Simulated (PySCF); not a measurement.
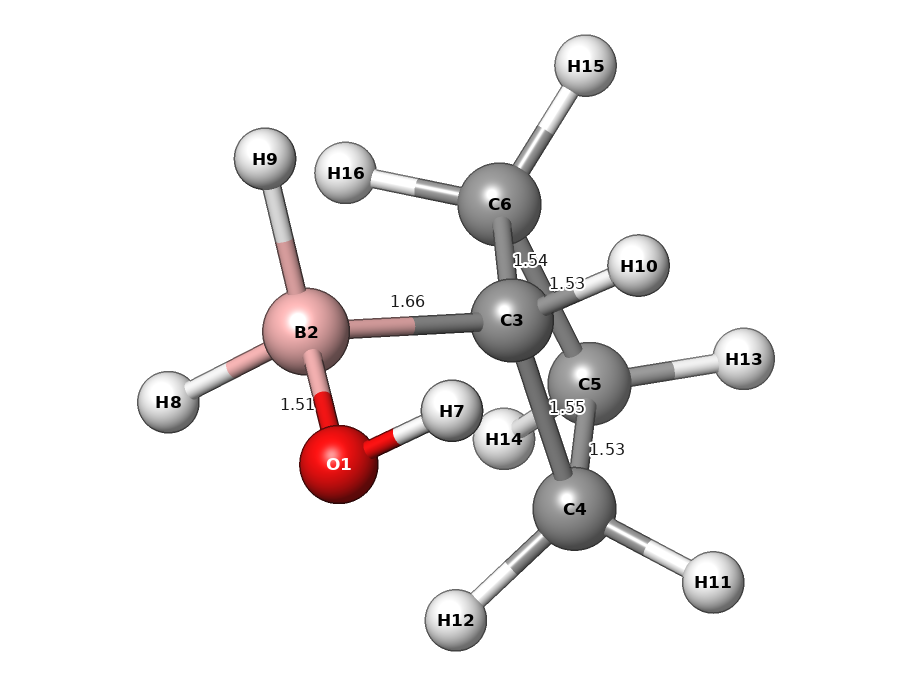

The numbers beside the sticks are distances in Å. Sticks don't show bond order. State: charge −1, singlet. The computed structure is the end point of a GFN2-xTB optimisation. No frequency run is at hand to confirm it as a minimum.

> Assign a bond order to each marked bond.

O1–B2 single; B2–C3 single; C3–C4 single; C3–C6 single; C4–C5 single; C5–C6 single. This is one Lewis structure.

> Give the structure as SMILES.

O[BH2-]C1CCC1

The TDDFT B3LYP/def2-SVPD run behind this (16 atoms in its input) took 14 s of wall time on one thread of AMD EPYC 9R45, with a peak memory of 0.81 GiB. The host was shared with other jobs, which can slow a run.
